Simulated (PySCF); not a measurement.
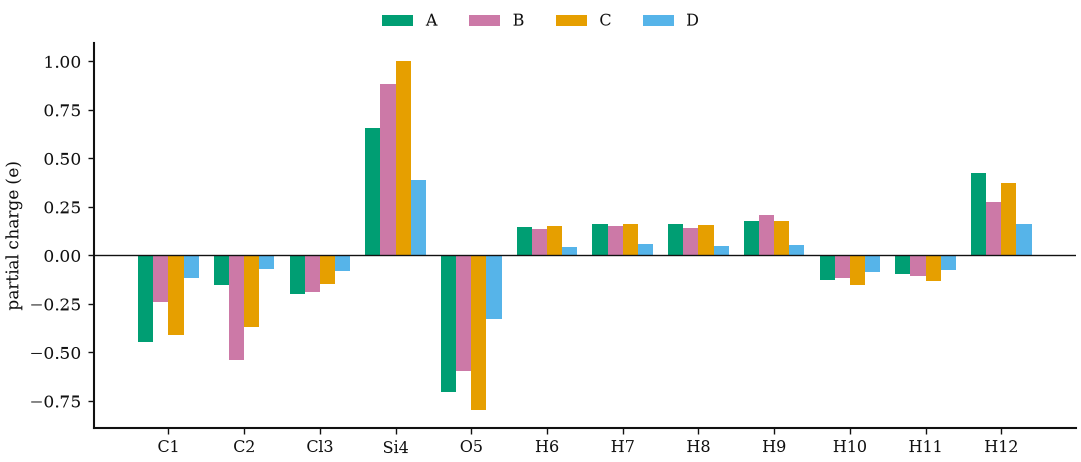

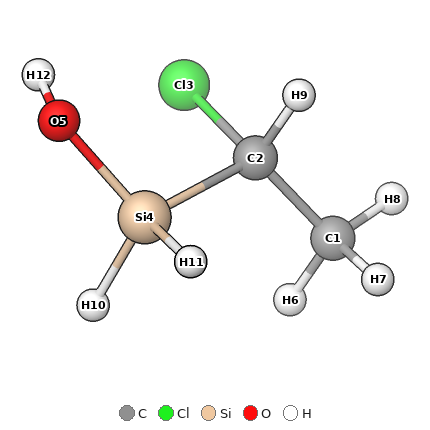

Atomic charges of C₂H₇ClOSi, SMILES C[C@@H](Cl)[SiH2]O by 4 schemes, PBE0/pcSseg-1 (IEF-PCM acetonitrile) in PySCF, at a PBE0-D3(BJ)/def2-SVP geometry (no frequency check).

Question: The schemes are ESP fit, Hirshfeld, IAO and Mulliken. Which series is which?

Answer: A: ESP fit (Si4 0.65 e); B: Mulliken (Si4 0.88 e); C: IAO (Si4 1.00 e); D: Hirshfeld (Si4 0.39 e).

Caveats: one conformer of a flexible molecule.

The PBE0/pcSseg-1 NMR shielding run behind this (12 atoms in its input) needed 31 s (wall time) on one thread (processor not recorded).
